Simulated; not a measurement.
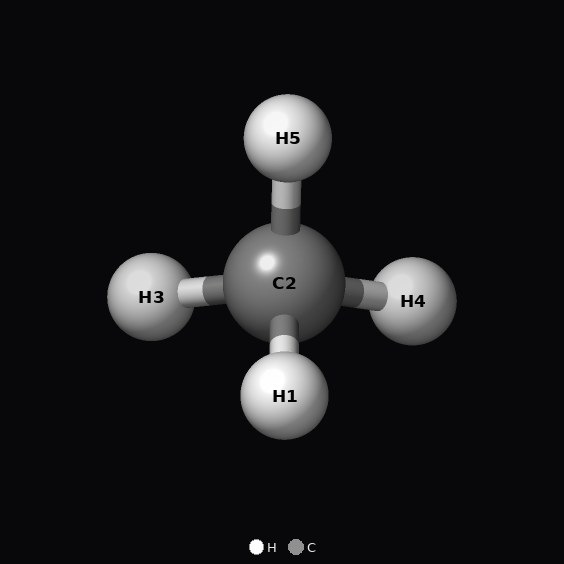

Atoms carry their numbers in the input. The geometry was computed by an optimisation with PBE0-D4/def2-TZVP.

Question: What is the geometry at C2?

Answer: C2 has 4 neighbours (H1 at 1.09, H3 at 1.09, H4 at 1.09, H5 at 1.09 Å); the arrangement is tetrahedral.

Run time: the PBE0-D4/def2-TZVP relaxation behind this (5 atoms in its input) took 1.6 s on 2 threads of Arm Neoverse V1. The host was shared with other jobs. The program was a development build.
